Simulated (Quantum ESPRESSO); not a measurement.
# Band gap under strain: 1T-TiTe₂ monolayer

Runs of 1T-TiTe₂ monolayer, by PBEsol in Quantum ESPRESSO; each point is a run of its own. Spin–orbit coupling is left out.

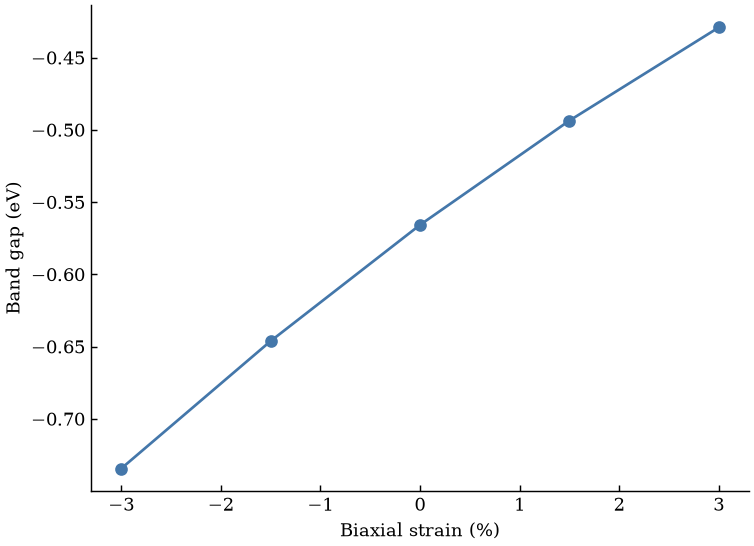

The gap is −0.57 eV in the starting cell, from which the strain counts, −0.73 eV at −3 % and −0.43 eV at +3 %. Among these cells the one at −1.5 % has the lowest energy, so the starting cell isn't quite the equilibrium of this functional. The gaps are taken between the mesh's k-points, so a finer mesh can make them a little smaller.

```
Biaxial strain (%)  Band gap (eV)
                −3         −0.734
              −1.5         −0.646
                 0         −0.566
               1.5         −0.494
                 3         −0.429
```

Values given without a source come from calculations.

Cost of the run (Quantum ESPRESSO, whole script of 5 runs, PBEsol, TiTe2, k-mesh 12×12×1, cutoff 40 Ry): 6 min of wall time on 2 MPI ranks of Arm Neoverse V2, shared host.

[This study's Quantum ESPRESSO runs used version 7.5.]
